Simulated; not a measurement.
# CH8AlP: molecular dynamics (part 1 of 3)

CH8AlP, computed with RKS PBE0/6-31G*.

It belongs to a series of runs on one base structure; here: dynamics from the highest image of the converged band.

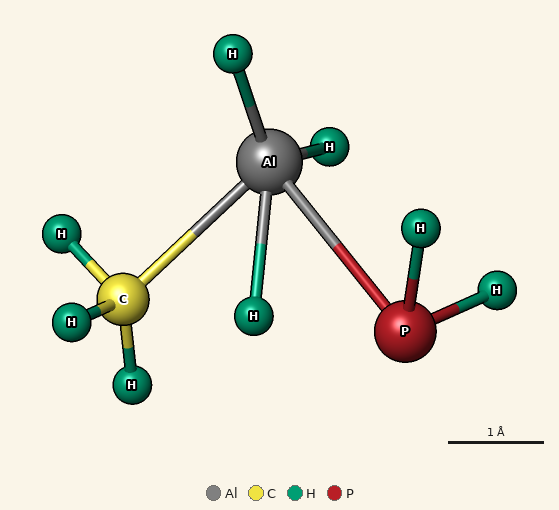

**Figure 1.** The structure as given in the input (ball-and-stick view, seen at a tilt). Sticks mark near contacts. Bond lengths as drawn: Al–C 2.11 Å, Al–H 1.59 to 1.72 Å, Al–P 2.62 Å, C–H 1.09 to 1.10 Å and H–P 1.42 Å.

Input:
```yaml
crystal:
  periodic: [false, false, false]
  atoms:
    - { symbol: Al, position_ang: [0.073153, -0.450229, 0.254638] }
    - { symbol: C, position_ang: [-0.078985, 0.096735, 2.290479] }
    - { symbol: H, position_ang: [-1.024403, -0.010904, 2.831785] }
    - { symbol: H, position_ang: [0.755615, -0.118936, 2.964983] }
    - { symbol: H, position_ang: [0.001869, 1.1634, 2.024296] }
    - { symbol: H, position_ang: [1.572145, -0.267811, -0.230262] }
    - { symbol: H, position_ang: [-1.260341, -0.048092, -0.504261] }
    - { symbol: P, position_ang: [-0.205901, -2.932554, 1.047816] }
    - { symbol: H, position_ang: [-1.126803, -2.934051, -0.03253] }
    - { symbol: H, position_ang: [0.962387, -3.096226, 0.258383] }
    - { symbol: H, position_ang: [-0.149934, -1.313832, 1.729872] }
basis:
  gaussian: { orbitals: "6-31G*" }
hamiltonian:
  xc: pbe0
md:
  timestep: 0.5
  n_steps: 129
  ensemble: nve
  temperature: 100.0
  initial_velocities: maxwell_boltzmann
  seed: 9002
```

Machine: 1 thread of Arm Neoverse V2, 24 GiB of memory available, shared host.

Launched with:
```bash
dft run input.yaml --threads 1 --pin off --max-ram 2048MiB --backend cpu --events-out ev --progress --plain --runs-dir out
```

Output:
```
Engine: dft, aarch64-unknown-linux-gnu
Functional definition: PBE0
  parameter a = 0.25
  parameter kappa = 0.804
  parameter beta = 0.06672455060314922
  exchange = (1 - a)*pbe_x(kappa = kappa, mu = beta*pi^2/3) + a*exact_x
  correlation = pbe_c(beta = beta)
782 factors; integrals over basis functions are off by at most 5.7e-4 eV
mean field evaluation 1: about -17038.5967 eV, gradient 3.7e1 eV
mean field evaluation 2: about -17037.0397 eV, gradient 4.2e1 eV
mean field evaluation 4: about -17041.9536 eV, gradient 1.3e0 eV
mean field evaluation 8: about -17041.9717 eV, gradient 1.1e-2 eV
mean field -17041.97169720 eV, -626.2809084089 hartree, gradient 4.9e-5 eV, S^2 0.000000; 0 other end points of the search recorded, 0 dependent functions left out
the calculation of the forces begins
reference -17041.97172972 eV, -626.2809096037 hartree; 21, 21 occupied and 48, 48 virtual orbitals, 782 factors
md step     0: t =     0.00 fs  T =   100.0 K  F+E_penalty+E_count = -17041.97169720 eV  E_kin = 0.116334 eV  conserved = -17041.85536320 eV  (22 SCF iters)
these checks for a lower state are left out or cut short: starts, cluster_reference, orbital_swaps, neighbouring_geometries, increment
782 factors; integrals over basis functions are off by at most 5.8e-4 eV
mean field evaluation 16: about -17041.9672 eV, gradient 5.3e-1 eV
mean field -17041.96844164 eV, -626.2807887690 hartree, gradient 7.4e-6 eV, S^2 0.000000; 0 other end points of the search recorded, 0 dependent functions left out
the calculation of the forces begins
reference -17041.96847415 eV, -626.2807899638 hartree; 21, 21 occupied and 48, 48 virtual orbitals, 782 factors
md step     1: t =     0.50 fs  T =    97.3 K  F+E_penalty+E_count = -17041.96844164 eV  E_kin = 0.113141 eV  conserved = -17041.85530077 eV  (22 SCF iters)
[... from here on the SCF iterations and repeated set-up lines of each step are left out, up to the last step ...]
md step     2: t =     1.00 fs  T =    89.6 K  F+E_penalty+E_count = -17041.95940819 eV  E_kin = 0.104241 eV  conserved = -17041.85516723 eV  (23 SCF iters)
md step     3: t =     1.50 fs  T =    78.8 K  F+E_penalty+E_count = -17041.94664485 eV  E_kin = 0.091645 eV  conserved = -17041.85499946 eV  (21 SCF iters)
md step     4: t =     2.00 fs  T =    67.0 K  F+E_penalty+E_count = -17041.93275857 eV  E_kin = 0.077920 eV  conserved = -17041.85483851 eV  (22 SCF iters)
md step     5: t =     2.50 fs  T =    56.3 K  F+E_penalty+E_count = -17041.92027230 eV  E_kin = 0.065554 eV  conserved = -17041.85471816 eV  (22 SCF iters)
md step     6: t =     3.00 fs  T =    48.5 K  F+E_penalty+E_count = -17041.91108450 eV  E_kin = 0.056425 eV  conserved = -17041.85465905 eV  (23 SCF iters)
md step     7: t =     3.50 fs  T =    44.2 K  F+E_penalty+E_count = -17041.90613424 eV  E_kin = 0.051468 eV  conserved = -17041.85466604 eV  (23 SCF iters)
md step     8: t =     4.00 fs  T =    43.5 K  F+E_penalty+E_count = -17041.90531941 eV  E_kin = 0.050590 eV  conserved = -17041.85472897 eV  (23 SCF iters)
md step     9: t =     4.50 fs  T =    45.4 K  F+E_penalty+E_count = -17041.90765746 eV  E_kin = 0.052831 eV  conserved = -17041.85482599 eV  (23 SCF iters)
md step    10: t =     5.00 fs  T =    48.7 K  F+E_penalty+E_count = -17041.91163197 eV  E_kin = 0.056703 eV  conserved = -17041.85492920 eV  (22 SCF iters)
md step    11: t =     5.50 fs  T =    52.1 K  F+E_penalty+E_count = -17041.91563502 eV  E_kin = 0.060624 eV  conserved = -17041.85501099 eV  (23 SCF iters)
md step    12: t =     6.00 fs  T =    54.5 K  F+E_penalty+E_count = -17041.91839975 eV  E_kin = 0.063347 eV  conserved = -17041.85505247 eV  (23 SCF iters)
md step    13: t =     6.50 fs  T =    55.2 K  F+E_penalty+E_count = -17041.91930731 eV  E_kin = 0.064261 eV  conserved = -17041.85504621 eV  (23 SCF iters)
md step    14: t =     7.00 fs  T =    54.6 K  F+E_penalty+E_count = -17041.91849190 eV  E_kin = 0.063491 eV  conserved = -17041.85500092 eV  (22 SCF iters)
md step    15: t =     7.50 fs  T =    53.1 K  F+E_penalty+E_count = -17041.91670689 eV  E_kin = 0.061771 eV  conserved = -17041.85493600 eV  (23 SCF iters)
md step    16: t =     8.00 fs  T =    51.7 K  F+E_penalty+E_count = -17041.91501874 eV  E_kin = 0.060146 eV  conserved = -17041.85487276 eV  (23 SCF iters)
md step    17: t =     8.50 fs  T =    51.3 K  F+E_penalty+E_count = -17041.91446372 eV  E_kin = 0.059637 eV  conserved = -17041.85482690 eV  (22 SCF iters)
md step    18: t =     9.00 fs  T =    52.4 K  F+E_penalty+E_count = -17041.91580670 eV  E_kin = 0.061005 eV  conserved = -17041.85480149 eV  (22 SCF iters)
md step    19: t =     9.50 fs  T =    55.6 K  F+E_penalty+E_count = -17041.91948394 eV  E_kin = 0.064694 eV  conserved = -17041.85479020 eV  (24 SCF iters)
md step    20: t =    10.00 fs  T =    61.0 K  F+E_penalty+E_count = -17041.92569786 eV  E_kin = 0.070914 eV  conserved = -17041.85478352 eV  (23 SCF iters)
md step    21: t =    10.50 fs  T =    68.6 K  F+E_penalty+E_count = -17041.93457231 eV  E_kin = 0.079800 eV  conserved = -17041.85477275 eV  (22 SCF iters)
md step    22: t =    11.00 fs  T =    78.7 K  F+E_penalty+E_count = -17041.94628856 eV  E_kin = 0.091535 eV  conserved = -17041.85475379 eV  (23 SCF iters)
md step    23: t =    11.50 fs  T =    91.5 K  F+E_penalty+E_count = -17041.96115872 eV  E_kin = 0.106432 eV  conserved = -17041.85472682 eV  (22 SCF iters)
md step    24: t =    12.00 fs  T =   107.4 K  F+E_penalty+E_count = -17041.97963281 eV  E_kin = 0.124938 eV  conserved = -17041.85469484 eV  (27 SCF iters)
md step    25: t =    12.50 fs  T =   126.9 K  F+E_penalty+E_count = -17042.00224695 eV  E_kin = 0.147581 eV  conserved = -17041.85466620 eV  (26 SCF iters)
md step    26: t =    13.00 fs  T =   150.3 K  F+E_penalty+E_count = -17042.02950415 eV  E_kin = 0.174852 eV  conserved = -17041.85465196 eV  (27 SCF iters)
md step    27: t =    13.50 fs  T =   178.0 K  F+E_penalty+E_count = -17042.06170387 eV  E_kin = 0.207037 eV  conserved = -17041.85466661 eV  (26 SCF iters)
md step    28: t =    14.00 fs  T =   209.7 K  F+E_penalty+E_count = -17042.09873492 eV  E_kin = 0.244008 eV  conserved = -17041.85472658 eV  (26 SCF iters)
md step    29: t =    14.50 fs  T =   245.0 K  F+E_penalty+E_count = -17042.13986000 eV  E_kin = 0.285013 eV  conserved = -17041.85484691 eV  (26 SCF iters)
md step    30: t =    15.00 fs  T =   282.4 K  F+E_penalty+E_count = -17042.18352831 eV  E_kin = 0.328490 eV  conserved = -17041.85503880 eV  (26 SCF iters)
md step    31: t =    15.50 fs  T =   319.7 K  F+E_penalty+E_count = -17042.22726422 eV  E_kin = 0.371962 eV  conserved = -17041.85530254 eV  (27 SCF iters)
md step    32: t =    16.00 fs  T =   354.3 K  F+E_penalty+E_count = -17042.26774103 eV  E_kin = 0.412130 eV  conserved = -17041.85561124 eV  (26 SCF iters)
md step    33: t =    16.50 fs  T =   382.8 K  F+E_penalty+E_count = -17042.30125219 eV  E_kin = 0.445358 eV  conserved = -17041.85589378 eV  (27 SCF iters)
md step    34: t =    17.00 fs  T =   403.0 K  F+E_penalty+E_count = -17042.32482682 eV  E_kin = 0.468802 eV  conserved = -17041.85602439 eV  (26 SCF iters)
md step    35: t =    17.50 fs  T =   414.5 K  F+E_penalty+E_count = -17042.33806101 eV  E_kin = 0.482202 eV  conserved = -17041.85585948 eV  (26 SCF iters)
md step    36: t =    18.00 fs  T =   421.0 K  F+E_penalty+E_count = -17042.34506046 eV  E_kin = 0.489717 eV  conserved = -17041.85534328 eV  (26 SCF iters)
md step    37: t =    18.50 fs  T =   430.0 K  F+E_penalty+E_count = -17042.35491878 eV  E_kin = 0.500276 eV  conserved = -17041.85464316 eV  (27 SCF iters)
md step    38: t =    19.00 fs  T =   451.1 K  F+E_penalty+E_count = -17042.37892505 eV  E_kin = 0.524772 eV  conserved = -17041.85415297 eV  (25 SCF iters)
md step    39: t =    19.50 fs  T =   490.3 K  F+E_penalty+E_count = -17042.42468263 eV  E_kin = 0.570438 eV  conserved = -17041.85424462 eV  (27 SCF iters)
md step    40: t =    20.00 fs  T =   546.6 K  F+E_penalty+E_count = -17042.49078054 eV  E_kin = 0.635841 eV  conserved = -17041.85493932 eV  (27 SCF iters)
md step    41: t =    20.50 fs  T =   610.9 K  F+E_penalty+E_count = -17042.56659110 eV  E_kin = 0.710728 eV  conserved = -17041.85586288 eV  (28 SCF iters)
md step    42: t =    21.00 fs  T =   671.5 K  F+E_penalty+E_count = -17042.63777184 eV  E_kin = 0.781221 eV  conserved = -17041.85655048 eV  (27 SCF iters)
md step    43: t =    21.50 fs  T =   719.0 K  F+E_penalty+E_count = -17042.69322523 eV  E_kin = 0.836467 eV  conserved = -17041.85675850 eV  (27 SCF iters)
md step    44: t =    22.00 fs  T =   750.0 K  F+E_penalty+E_count = -17042.72900714 eV  E_kin = 0.872486 eV  conserved = -17041.85652084 eV  (27 SCF iters)
md step    45: t =    22.50 fs  T =   766.8 K  F+E_penalty+E_count = -17042.74811955 eV  E_kin = 0.892099 eV  conserved = -17041.85602094 eV  (27 SCF iters)
md step    46: t =    23.00 fs  T =   775.7 K  F+E_penalty+E_count = -17042.75788037 eV  E_kin = 0.902424 eV  conserved = -17041.85545638 eV  (27 SCF iters)
md step    47: t =    23.50 fs  T =   783.9 K  F+E_penalty+E_count = -17042.76689939 eV  E_kin = 0.911930 eV  conserved = -17041.85496899 eV  (27 SCF iters)
md step    48: t =    24.00 fs  T =   797.8 K  F+E_penalty+E_count = -17042.78278329 eV  E_kin = 0.928147 eV  conserved = -17041.85463652 eV  (26 SCF iters)
md step    49: t =    24.50 fs  T =   822.0 K  F+E_penalty+E_count = -17042.81080926 eV  E_kin = 0.956323 eV  conserved = -17041.85448601 eV  (26 SCF iters)
md step    50: t =    25.00 fs  T =   858.6 K  F+E_penalty+E_count = -17042.85339840 eV  E_kin = 0.998884 eV  conserved = -17041.85451437 eV  (27 SCF iters)
md step    51: t =    25.50 fs  T =   907.2 K  F+E_penalty+E_count = -17042.91010566 eV  E_kin = 1.055401 eV  conserved = -17041.85470430 eV  (26 SCF iters)
md step    52: t =    26.00 fs  T =   965.2 K  F+E_penalty+E_count = -17042.97788032 eV  E_kin = 1.122847 eV  conserved = -17041.85503377 eV  (26 SCF iters)
md step    53: t =    26.50 fs  T =  1028.0 K  F+E_penalty+E_count = -17043.05144364 eV  E_kin = 1.195967 eV  conserved = -17041.85547662 eV  (26 SCF iters)
md step    54: t =    27.00 fs  T =  1089.8 K  F+E_penalty+E_count = -17043.12377242 eV  E_kin = 1.267783 eV  conserved = -17041.85598958 eV  (26 SCF iters)
md step    55: t =    27.50 fs  T =  1143.6 K  F+E_penalty+E_count = -17043.18686001 eV  E_kin = 1.330367 eV  conserved = -17041.85649277 eV  (25 SCF iters)
md step    56: t =    28.00 fs  T =  1183.0 K  F+E_penalty+E_count = -17043.23305111 eV  E_kin = 1.376203 eV  conserved = -17041.85684861 eV  (27 SCF iters)
md step    57: t =    28.50 fs  T =  1203.7 K  F+E_penalty+E_count = -17043.25718857 eV  E_kin = 1.400312 eV  conserved = -17041.85687663 eV  (26 SCF iters)
md step    58: t =    29.00 fs  T =  1205.9 K  F+E_penalty+E_count = -17043.25927128 eV  E_kin = 1.402830 eV  conserved = -17041.85644116 eV  (27 SCF iters)
md step    59: t =    29.50 fs  T =  1195.4 K  F+E_penalty+E_count = -17043.24627664 eV  E_kin = 1.390673 eV  conserved = -17041.85560328 eV  (27 SCF iters)
md step    60: t =    30.00 fs  T =  1183.0 K  F+E_penalty+E_count = -17043.23097078 eV  E_kin = 1.376253 eV  conserved = -17041.85471765 eV  (26 SCF iters)
md step    61: t =    30.50 fs  T =  1179.6 K  F+E_penalty+E_count = -17043.22654326 eV  E_kin = 1.372265 eV  conserved = -17041.85427793 eV  (26 SCF iters)
md step    62: t =    31.00 fs  T =  1190.5 K  F+E_penalty+E_count = -17043.23944920 eV  E_kin = 1.384907 eV  conserved = -17041.85454184 eV  (26 SCF iters)
md step    63: t =    31.50 fs  T =  1212.4 K  F+E_penalty+E_count = -17043.26573853 eV  E_kin = 1.410436 eV  conserved = -17041.85530232 eV  (25 SCF iters)
md step    64: t =    32.00 fs  T =  1236.0 K  F+E_penalty+E_count = -17043.29400276 eV  E_kin = 1.437923 eV  conserved = -17041.85607989 eV  (25 SCF iters)
md step    65: t =    32.50 fs  T =  1251.4 K  F+E_penalty+E_count = -17043.31232109 eV  E_kin = 1.455818 eV  conserved = -17041.85650294 eV  (25 SCF iters)
md step    66: t =    33.00 fs  T =  1252.8 K  F+E_penalty+E_count = -17043.31387626 eV  E_kin = 1.457387 eV  conserved = -17041.85648950 eV  (26 SCF iters)
md step    67: t =    33.50 fs  T =  1239.8 K  F+E_penalty+E_count = -17043.29845378 eV  E_kin = 1.442284 eV  conserved = -17041.85616973 eV  (25 SCF iters)
md step    68: t =    34.00 fs  T =  1216.3 K  F+E_penalty+E_count = -17043.27071569 eV  E_kin = 1.414990 eV  conserved = -17041.85572605 eV  (25 SCF iters)
md step    69: t =    34.50 fs  T =  1188.1 K  F+E_penalty+E_count = -17043.23749179 eV  E_kin = 1.382196 eV  conserved = -17041.85529545 eV  (27 SCF iters)
md step    70: t =    35.00 fs  T =  1161.0 K  F+E_penalty+E_count = -17043.20561417 eV  E_kin = 1.350665 eV  conserved = -17041.85494882 eV  (27 SCF iters)
md step    71: t =    35.50 fs  T =  1139.8 K  F+E_penalty+E_count = -17043.18070323 eV  E_kin = 1.325992 eV  conserved = -17041.85471161 eV  (27 SCF iters)
md step    72: t =    36.00 fs  T =  1127.8 K  F+E_penalty+E_count = -17043.16664733 eV  E_kin = 1.312053 eV  conserved = -17041.85459457 eV  (27 SCF iters)
md step    73: t =    36.50 fs  T =  1126.7 K  F+E_penalty+E_count = -17043.16535339 eV  E_kin = 1.310739 eV  conserved = -17041.85461390 eV  (26 SCF iters)
md step    74: t =    37.00 fs  T =  1136.1 K  F+E_penalty+E_count = -17043.17648574 eV  E_kin = 1.321695 eV  conserved = -17041.85479113 eV  (26 SCF iters)
md step    75: t =    37.50 fs  T =  1153.6 K  F+E_penalty+E_count = -17043.19718393 eV  E_kin = 1.342047 eV  conserved = -17041.85513670 eV  (25 SCF iters)
md step    76: t =    38.00 fs  T =  1174.6 K  F+E_penalty+E_count = -17043.22202632 eV  E_kin = 1.366412 eV  conserved = -17041.85561398 eV  (26 SCF iters)
md step    77: t =    38.50 fs  T =  1192.8 K  F+E_penalty+E_count = -17043.24374131 eV  E_kin = 1.387636 eV  conserved = -17041.85610527 eV  (24 SCF iters)
md step    78: t =    39.00 fs  T =  1202.3 K  F+E_penalty+E_count = -17043.25514176 eV  E_kin = 1.398737 eV  conserved = -17041.85640476 eV  (25 SCF iters)
md step    79: t =    39.50 fs  T =  1200.0 K  F+E_penalty+E_count = -17043.25225466 eV  E_kin = 1.395957 eV  conserved = -17041.85629718 eV  (26 SCF iters)
md step    80: t =    40.00 fs  T =  1187.7 K  F+E_penalty+E_count = -17043.23739958 eV  E_kin = 1.381675 eV  conserved = -17041.85572440 eV  (27 SCF iters)
md step    81: t =    40.50 fs  T =  1173.2 K  F+E_penalty+E_count = -17043.21972140 eV  E_kin = 1.364777 eV  conserved = -17041.85494451 eV  (27 SCF iters)
md step    82: t =    41.00 fs  T =  1166.1 K  F+E_penalty+E_count = -17043.21107955 eV  E_kin = 1.356625 eV  conserved = -17041.85445504 eV  (28 SCF iters)
md step    83: t =    41.50 fs  T =  1172.6 K  F+E_penalty+E_count = -17043.21868925 eV  E_kin = 1.364078 eV  conserved = -17041.85461085 eV  (27 SCF iters)
md step    84: t =    42.00 fs  T =  1190.3 K  F+E_penalty+E_count = -17043.23999933 eV  E_kin = 1.384701 eV  conserved = -17041.85529817 eV  (28 SCF iters)
md step    85: t =    42.50 fs  T =  1210.6 K  F+E_penalty+E_count = -17043.26436801 eV  E_kin = 1.408323 eV  conserved = -17041.85604513 eV  (27 SCF iters)
md step    86: t =    43.00 fs  T =  1223.6 K  F+E_penalty+E_count = -17043.27995169 eV  E_kin = 1.423512 eV  conserved = -17041.85644005 eV  (26 SCF iters)
md step    87: t =    43.50 fs  T =  1223.7 K  F+E_penalty+E_count = -17043.27996873 eV  E_kin = 1.423589 eV  conserved = -17041.85637945 eV  (25 SCF iters)
md step    88: t =    44.00 fs  T =  1210.8 K  F+E_penalty+E_count = -17043.26457873 eV  E_kin = 1.408572 eV  conserved = -17041.85600701 eV  (26 SCF iters)
md step    89: t =    44.50 fs  T =  1189.2 K  F+E_penalty+E_count = -17043.23898991 eV  E_kin = 1.383460 eV  conserved = -17041.85553011 eV  (27 SCF iters)
md step    90: t =    45.00 fs  T =  1165.0 K  F+E_penalty+E_count = -17043.21037479 eV  E_kin = 1.355276 eV  conserved = -17041.85509901 eV  (26 SCF iters)
md step    91: t =    45.50 fs  T =  1143.9 K  F+E_penalty+E_count = -17043.18547270 eV  E_kin = 1.330690 eV  conserved = -17041.85478255 eV  (26 SCF iters)
md step    92: t =    46.00 fs  T =  1130.2 K  F+E_penalty+E_count = -17043.16936678 eV  E_kin = 1.314769 eV  conserved = -17041.85459779 eV  (26 SCF iters)
md step    93: t =    46.50 fs  T =  1126.5 K  F+E_penalty+E_count = -17043.16507866 eV  E_kin = 1.310532 eV  conserved = -17041.85454633 eV  (27 SCF iters)
md step    94: t =    47.00 fs  T =  1133.7 K  F+E_penalty+E_count = -17043.17346979 eV  E_kin = 1.318838 eV  conserved = -17041.85463181 eV  (26 SCF iters)
md step    95: t =    47.50 fs  T =  1150.4 K  F+E_penalty+E_count = -17043.19316920 eV  E_kin = 1.338310 eV  conserved = -17041.85485958 eV  (26 SCF iters)
md step    96: t =    48.00 fs  T =  1173.6 K  F+E_penalty+E_count = -17043.22053726 eV  E_kin = 1.365318 eV  conserved = -17041.85521951 eV  (24 SCF iters)
md step    97: t =    48.50 fs  T =  1198.5 K  F+E_penalty+E_count = -17043.24990511 eV  E_kin = 1.394241 eV  conserved = -17041.85566419 eV  (25 SCF iters)
md step    98: t =    49.00 fs  T =  1219.2 K  F+E_penalty+E_count = -17043.27442026 eV  E_kin = 1.418333 eV  conserved = -17041.85608709 eV  (26 SCF iters)
md step    99: t =    49.50 fs  T =  1230.5 K  F+E_penalty+E_count = -17043.28777102 eV  E_kin = 1.431446 eV  conserved = -17041.85632508 eV  (25 SCF iters)
md step   100: t =    50.00 fs  T =  1229.6 K  F+E_penalty+E_count = -17043.28668773 eV  E_kin = 1.430476 eV  conserved = -17041.85621176 eV  (25 SCF iters)
md step   101: t =    50.50 fs  T =  1218.6 K  F+E_penalty+E_count = -17043.27334030 eV  E_kin = 1.417644 eV  conserved = -17041.85569596 eV  (25 SCF iters)
md step   102: t =    51.00 fs  T =  1204.2 K  F+E_penalty+E_count = -17043.25585979 eV  E_kin = 1.400893 eV  conserved = -17041.85496702 eV  (26 SCF iters)
md step   103: t =    51.50 fs  T =  1195.6 K  F+E_penalty+E_count = -17043.24531215 eV  E_kin = 1.390885 eV  conserved = -17041.85442740 eV  (25 SCF iters)
md step   104: t =    52.00 fs  T =  1199.4 K  F+E_penalty+E_count = -17043.24973136 eV  E_kin = 1.395304 eV  conserved = -17041.85442746 eV  (25 SCF iters)
md step   105: t =    52.50 fs  T =  1215.6 K  F+E_penalty+E_count = -17043.26906943 eV  E_kin = 1.414103 eV  conserved = -17041.85496685 eV  (25 SCF iters)
md step   106: t =    53.00 fs  T =  1237.4 K  F+E_penalty+E_count = -17043.29521204 eV  E_kin = 1.439515 eV  conserved = -17041.85569672 eV  (26 SCF iters)
md step   107: t =    53.50 fs  T =  1255.7 K  F+E_penalty+E_count = -17043.31701868 eV  E_kin = 1.460797 eV  conserved = -17041.85622187 eV  (26 SCF iters)
md step   108: t =    54.00 fs  T =  1263.4 K  F+E_penalty+E_count = -17043.32616663 eV  E_kin = 1.469797 eV  conserved = -17041.85636941 eV  (25 SCF iters)
md step   109: t =    54.50 fs  T =  1258.2 K  F+E_penalty+E_count = -17043.31993862 eV  E_kin = 1.463737 eV  conserved = -17041.85620116 eV  (26 SCF iters)
md step   110: t =    55.00 fs  T =  1241.8 K  F+E_penalty+E_count = -17043.30054541 eV  E_kin = 1.444673 eV  conserved = -17041.85587272 eV  (25 SCF iters)
md step   111: t =    55.50 fs  T =  1218.4 K  F+E_penalty+E_count = -17043.27290097 eV  E_kin = 1.417390 eV  conserved = -17041.85551106 eV  (27 SCF iters)
md step   112: t =    56.00 fs  T =  1192.7 K  F+E_penalty+E_count = -17043.24267155 eV  E_kin = 1.387493 eV  conserved = -17041.85517819 eV  (28 SCF iters)
md step   113: t =    56.50 fs  T =  1169.3 K  F+E_penalty+E_count = -17043.21520431 eV  E_kin = 1.360305 eV  conserved = -17041.85489917 eV  (28 SCF iters)
md step   114: t =    57.00 fs  T =  1152.1 K  F+E_penalty+E_count = -17043.19501638 eV  E_kin = 1.340319 eV  conserved = -17041.85469755 eV  (28 SCF iters)
md step   115: t =    57.50 fs  T =  1143.9 K  F+E_penalty+E_count = -17043.18535267 eV  E_kin = 1.330743 eV  conserved = -17041.85461008 eV  (26 SCF iters)
md step   116: t =    58.00 fs  T =  1145.8 K  F+E_penalty+E_count = -17043.18759476 eV  E_kin = 1.332917 eV  conserved = -17041.85467797 eV  (26 SCF iters)
md step   117: t =    58.50 fs  T =  1156.8 K  F+E_penalty+E_count = -17043.20064598 eV  E_kin = 1.345721 eV  conserved = -17041.85492507 eV  (26 SCF iters)
```

The PBE0/6-31G* dynamics run behind this (11 atoms in its input) took 6.1 min of wall time on one thread of Arm Neoverse V2. The machine was shared, and the program was a development build.
